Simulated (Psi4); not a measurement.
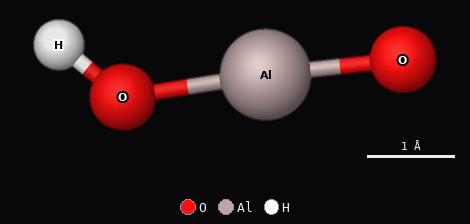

The structure (ball-and-stick view, seen on its broad side). Sticks mark near contacts. Bond lengths as drawn: Al–O 1.60 to 1.67 Å and H–O 0.95 Å.

**Single-point calculation, with input and output: AlHO₂**

AlHO₂, SMILES [O]=[Al][OH], computed with MP2/def2-QZVPP, RHF (Psi4 1.11).

The geometry was optimised with PBE0/def2-TZVP.

### The input (calc.py)
```python
import psi4

psi4.set_memory('3300 MB')
psi4.set_num_threads(2)
psi4.core.set_output_file('alho2.out', False)

geom = psi4.geometry("""
0 1
O     -1.552877    -1.546014    -0.511540
Al    -0.462526    -0.433553    -0.168014
O      0.649932     0.770878     0.132492
H      1.346447     0.848342     0.779435
symmetry c1
""")

psi4.set_options({
    'basis': 'def2-QZVPP',
    'scf_type': 'df',
    'num_frozen_docc': 7,
})

e_tot, wfn = psi4.energy('mp2', return_wfn=True)
print('E =', round(e_tot, 9))
```

Command:
```bash
python calc.py
```

### The program's output
```
=> Loading Basis Set <=

    Name: DEF2-QZVPP
    Role: ORBITAL
    Keyword: BASIS

         ---------------------------------------------------------
                                   SCF
                              RHF Reference
                        2 Threads,   3147 MiB Core
         ---------------------------------------------------------

  ==> Geometry <==

    Molecular point group: c1
    Full point group: C1

    Geometry (in Angstrom), charge = 0, multiplicity = 1:

       Center              X                  Y                   Z               Mass
    ------------   -----------------  -----------------  -----------------  -----------------
         O           -1.126642382859    -1.158526611060    -0.347973568891    15.994914619570
         AL          -0.036291382859    -0.046065611060    -0.004447568891    26.981538530000
         O            1.076166617141     1.158365388940     0.296058431109    15.994914619570
         H            1.772681617141     1.235829388940     0.943001431109     1.007825032230

  Running in c1 symmetry.

  Rotational constants: A =     37.46853  B =      0.18660  C =      0.18567 [cm^-1]
  Rotational constants: A = 1123278.41632  B =   5594.07696  C =   5566.35739 [MHz]
  Nuclear repulsion =   86.259498943026230

  Charge       = 0
  Multiplicity = 1
  Electrons    = 30
  Nalpha       = 15
  Nbeta        = 15

  ==> Algorithm <==

  SCF Algorithm Type is DF.
  DIIS enabled.
  MOM disabled.
  Fractional occupation disabled.
  Guess Type is SAD.
  Energy threshold   = 1.00e-08
  Density threshold  = 1.00e-08
  Integral threshold = 1.00e-12

  ==> Primary Basis <==

  Basis Set: DEF2-QZVPP
    Blend: DEF2-QZVPP
    Number of shells: 66
    Number of basis functions: 214
    Number of Cartesian functions: 265
    Spherical Harmonics?: true
    Max angular momentum: 4

   => Loading Basis Set <=

    Name: (DEF2-QZVPP AUX)
    Role: JKFIT
    Keyword: DF_BASIS_SCF

  ==> Integral Setup <==

  DFHelper Memory: AOs need 0.106 GiB; user supplied 2.305 GiB.
  SCF_SUBTYPE=INCORE selected. In-core MEM_DF algorithm will be used.
  Using in-core AOs.

  ==> MemDFJK: Density-Fitted J/K Matrices <==

    J tasked:                   Yes
    K tasked:                   Yes
    wK tasked:                   No
    Memory [MiB]:              2360
    Algorithm:                 Core
    Schwarz Cutoff:           1E-12
    Mask sparsity (%):       7.0399
    Fitting Condition:        1E-10

   => Auxiliary Basis Set <=

  Basis Set: (DEF2-QZVPP AUX)
    Blend: DEF2-UNIVERSAL-JKFIT
    Number of shells: 94
    Number of basis functions: 300
    Number of Cartesian functions: 361
    Spherical Harmonics?: true
    Max angular momentum: 4

  Minimum eigenvalue in the overlap matrix is 1.6994496770E-04.
  Reciprocal condition number of the overlap matrix is 2.5348114278E-05.
    Using symmetric orthogonalization.

  ==> Pre-Iterations <==

  SCF Guess: Superposition of Atomic Densities via on-the-fly atomic UHF (no occupation information).

   -------------------------
    Irrep   Nso     Nmo
   -------------------------
     A        214     214
   -------------------------
    Total     214     214
   -------------------------

  ==> Iterations <==

                           Total Energy        Delta E     RMS |[F,P]|

   @DF-RHF iter SAD:  -390.92810015636206   -3.90928e+02   0.00000e+00
   @DF-RHF iter   1:  -392.02556086674213   -1.09746e+00   4.15938e-03 DIIS/ADIIS
   @DF-RHF iter   2:  -391.98891748518122    3.66434e-02   4.43059e-03 DIIS/ADIIS
   @DF-RHF iter   3:  -392.33578360378931   -3.46866e-01   5.45026e-04 DIIS/ADIIS
   @DF-RHF iter   4:  -392.34057056101693   -4.78696e-03   1.60685e-04 DIIS/ADIIS
   @DF-RHF iter   5:  -392.34101232282535   -4.41762e-04   2.52237e-05 DIIS
   @DF-RHF iter   6:  -392.34103550509656   -2.31823e-05   6.35141e-06 DIIS
   @DF-RHF iter   7:  -392.34103779076554   -2.28567e-06   2.29069e-06 DIIS
   @DF-RHF iter   8:  -392.34103830516779   -5.14402e-07   9.38938e-07 DIIS
   @DF-RHF iter   9:  -392.34103843512150   -1.29954e-07   3.34818e-07 DIIS
   @DF-RHF iter  10:  -392.34103845129061   -1.61691e-08   7.80143e-08 DIIS
   @DF-RHF iter  11:  -392.34103845185308   -5.62466e-10   2.01667e-08 DIIS
   @DF-RHF iter  12:  -392.34103845188702   -3.39355e-11   6.16684e-09 DIIS
  Energy and wave function converged.

  ==> Post-Iterations <==

    Orbital Energies [Eh]
    ---------------------

    Doubly Occupied:

       1A    -58.495430     2A    -20.597069     3A    -20.468933
       4A     -4.911678     5A     -3.227743     6A     -3.227478
       7A     -3.224503     8A     -1.365353     9A     -1.159889
      10A     -0.751950    11A     -0.583458    12A     -0.563688
      13A     -0.455114    14A     -0.404470    15A     -0.404042

    Virtual:

      16A      0.010263    17A      0.062280    18A      0.065996
      19A      0.083420    20A      0.143906    21A      0.179752
      22A      0.184999    23A      0.191421    24A      0.192153
      25A      0.195791    26A      0.270108    27A      0.275561
      28A      0.308805    29A      0.359680    30A      0.431853
      31A      0.442154    32A      0.465005    33A      0.480811
      34A      0.532914    35A      0.538085    36A      0.546680
      37A      0.566592    38A      0.566852    39A      0.568953
      40A      0.573572    41A      0.575136    42A      0.612141
      43A      0.613924    44A      0.629069    45A      0.669332
      46A      0.693531    47A      0.694843    48A      0.725068
      49A      0.816097    50A      0.850536    51A      0.911938
      52A      0.975265    53A      1.045559    54A      1.101794
      55A      1.144987    56A      1.178436    57A      1.240126
      58A      1.242400    59A      1.330195    60A      1.388507
      61A      1.395227    62A      1.427406    63A      1.428206
      64A      1.449463    65A      1.467731    66A      1.496447
      67A      1.526752    68A      1.534169    69A      1.588689
      70A      1.683748    71A      1.683966    72A      1.707099
      73A      1.708888    74A      1.709501    75A      1.728154
      76A      1.736060    77A      1.746987    78A      1.771980
      79A      1.790091    80A      1.825594    81A      1.832700
      82A      1.845059    83A      1.969153    84A      2.002614
      85A      2.114977    86A      2.149127    87A      2.172656
      88A      2.185156    89A      2.194335    90A      2.277011
      91A      2.311252    92A      2.372807    93A      2.402668
      94A      2.435114    95A      2.517782    96A      2.648601
      97A      2.702426    98A      2.703621    99A      2.767864
     100A      2.877063   101A      2.896226   102A      2.976963
     103A      3.060113   104A      3.238903   105A      3.262927
     106A      3.413510   107A      3.615204   108A      3.621463
     109A      3.696405   110A      3.702067   111A      3.721642
     112A      3.983899   113A      4.009789   114A      4.014688
     115A      4.046971   116A      4.123429   117A      4.140086
     118A      4.191052   119A      4.313284   120A      4.316617
     121A      4.361417   122A      4.464909   123A      4.493719
     124A      4.554119   125A      4.562882   126A      4.594364
     127A      4.682164   128A      4.707716   129A      4.771502
     130A      4.798927   131A      4.892016   132A      5.046370
     133A      5.145107   134A      5.293214   135A      5.497455
     136A      5.678679   137A      5.710775   138A      5.760249
     139A      5.789580   140A      5.845130   141A      5.858354
     142A      6.003386   143A      6.125762   144A      6.136664
     145A      6.295039   146A      6.961956   147A      6.963443
     148A      7.047700   149A      7.545542   150A      7.641808
     151A      7.702541   152A      7.840635   153A      8.038701
     154A      8.050554   155A      8.130371   156A      8.185739
     157A      8.227742   158A      8.386771   159A      8.903788
     160A      9.062773   161A      9.141437   162A      9.198374
     163A      9.376574   164A      9.381353   165A      9.491429
     166A      9.491429   167A      9.496532   168A      9.496632
     169A      9.536059   170A      9.539946   171A      9.595506
     172A      9.602388   173A      9.603568   174A      9.605477
     175A      9.833816   176A     10.667339   177A     10.691142
     178A     10.866718   179A     11.293743   180A     11.374344
     181A     11.640063   182A     11.647981   183A     11.677219
     184A     11.681431   185A     11.755103   186A     11.898977
     187A     11.924938   188A     12.068159   189A     12.150752
     190A     12.221111   191A     12.282925   192A     12.296919
     193A     12.482424   194A     12.580479   195A     12.802150
     196A     12.804601   197A     12.910447   198A     12.981457
     199A     13.078392   200A     13.089697   201A     13.193963
     202A     13.322870   203A     13.643723   204A     14.430602
     205A     14.479578   206A     14.581888   207A     14.933810
     208A     17.283357   209A     47.411717   210A     49.172180
     211A     49.722420   212A    256.161974   213A    256.883808
     214A    258.128532

    Final Occupation by Irrep:
              A
    DOCC [    15 ]
    NA   [    15 ]
    NB   [    15 ]

  @DF-RHF Final Energy:  -392.34103845188702

   => Energetics <=

    Nuclear Repulsion Energy =             86.2594989430262302
    One-Electron Energy =                -717.5194800396232040
    Two-Electron Energy =                 238.9189426447100288
    Total Energy =                       -392.3410384518870160

Computation Completed

Properties will be evaluated at   0.000000,   0.000000,   0.000000 [a0]

Properties computed using the SCF density matrix

 Multipole Moments:

 ------------------------------------------------------------------------------------
     Multipole            Electronic (a.u.)      Nuclear  (a.u.)        Total (a.u.)
 ------------------------------------------------------------------------------------

 L = 1.  Multiply by 2.5417464519 to convert [e a0] to [Debye]
 Dipole X            :          0.0943307            1.6952497            1.7895804
 Dipole Y            :          0.1612608            1.2012737            1.3625345
 Dipole Z            :         -0.0089673            0.8879104            0.8789431
 Magnitude           :                                                    2.4148787

 ------------------------------------------------------------------------------------

	total time  =          3 seconds =       0.05 minutes

  //>>>>>>>>>>>>>>>>>>>>>>>>>>>>>>>>>>>//
  //               DFMP2               //
  //<<<<<<<<<<<<<<<<<<<<<<<<<<<<<<<<<<<//

   => Loading Basis Set <=

    Name: (DEF2-QZVPP AUX)
    Role: RIFIT
    Keyword: DF_BASIS_MP2

	 --------------------------------------------------------
	                          DF-MP2
	      2nd-Order Density-Fitted Moller-Plesset Theory
	              RMP2 Wavefunction,   2 Threads

	 --------------------------------------------------------

   => Auxiliary Basis Set <=

  Basis Set: (DEF2-QZVPP AUX)
    Blend: DEF2-QZVPP-RI
    Number of shells: 123
    Number of basis functions: 505
    Number of Cartesian functions: 675
    Spherical Harmonics?: true
    Max angular momentum: 5

	 --------------------------------------------------------
	                 NBF =   214, NAUX =   505
	 --------------------------------------------------------
	   CLASS    FOCC     OCC    AOCC    AVIR     VIR    FVIR
	   PAIRS       7      15       8     199     199       0
	 --------------------------------------------------------

	-----------------------------------------------------------
	 ==================> DF-MP2 Energies <====================
	-----------------------------------------------------------
	 Reference Energy          =    -392.3410384518870160 [Eh]
	 Singles Energy            =      -0.0000000000000000 [Eh]
	 Same-Spin Energy          =      -0.1534408404400023 [Eh]
	 Opposite-Spin Energy      =      -0.4550882067013463 [Eh]
	 Correlation Energy        =      -0.6085290471413485 [Eh]
	 Total Energy              =    -392.9495674990283760 [Eh]
	-----------------------------------------------------------
	 ================> DF-SCS-MP2 Energies <==================
	-----------------------------------------------------------
	 SCS Same-Spin Scale       =       0.3333333333333333 [-]
	 SCS Opposite-Spin Scale   =       1.2000000000000000 [-]
	 SCS Same-Spin Energy      =      -0.0511469468133341 [Eh]
	 SCS Opposite-Spin Energy  =      -0.5461058480416154 [Eh]
	 SCS Correlation Energy    =      -0.5972527948549495 [Eh]
	 SCS Total Energy          =    -392.9382912467419828 [Eh]
	-----------------------------------------------------------

	total time  =          1 seconds =       0.02 minutes
```

### Standard output
```
E = -392.949567499
```

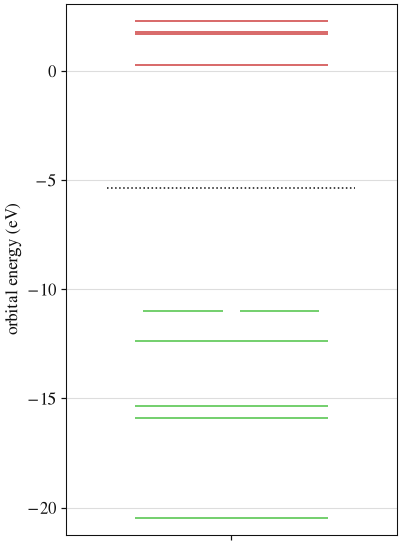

Orbital energies near the frontier (SCF reference); the dotted line parts filled from empty levels, and levels within 0.02 eV of each other stand side by side. Highest filled −10.99 eV, lowest empty 0.28 eV, 11.27 eV apart.

### Key numbers

| quantity | value |
| --- | --- |
| outcome | converged |
| total energy | −392.949567 hartree |
| SCF energy | −392.341038 hartree |
| MP2 energy | −392.949567 hartree |
| correlation energy | −0.608529 hartree |
| basis functions | 214 |
| HOMO of the SCF reference | −10.99 eV |
| LUMO of the SCF reference | 0.28 eV |
| hardware | 2 threads of AMD EPYC (Zen 3), 192 GiB of memory available, shared host |
| wall time | 5.1 s (CPU time 9.7 s) |
| peak memory | 0.46 GiB |
